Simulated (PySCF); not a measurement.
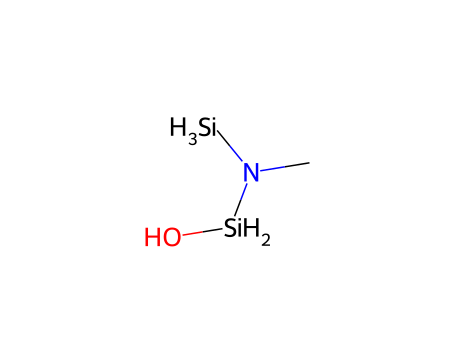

The drawing above gives the connectivity. Computed geometry: PBE0-D3(BJ)/def2-SVP optimisation. No frequency run is at hand to confirm it as a minimum.

What does the molecule look like in three dimensions?

Formula CH₉NOSi₂. Its SMILES string is `CN([SiH3])[SiH2]O`. It has no ring. Among its groups: Si–H bond, Si–O bond, Si–N bond. The point group is C1. Coordination: 1 C tetrahedral; 1 N trigonal planar; 2 Si tetrahedral; 1 O bent.

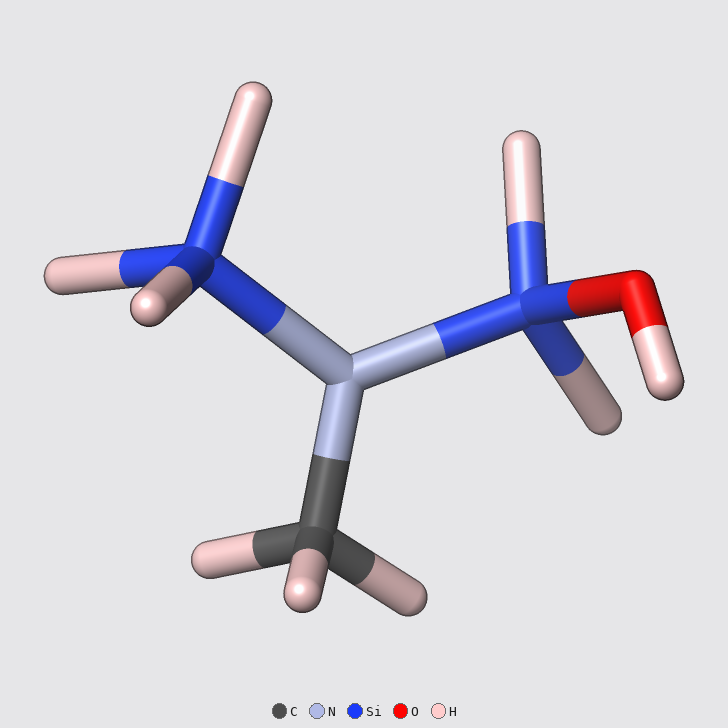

Run time: the PBE0-D3(BJ)/def2-SVP geometry optimisation behind this (14 atoms in its input) took 95 s (wall time) on one thread of Arm Neoverse V2, with a peak memory of 0.52 GiB. The host was shared with other jobs.
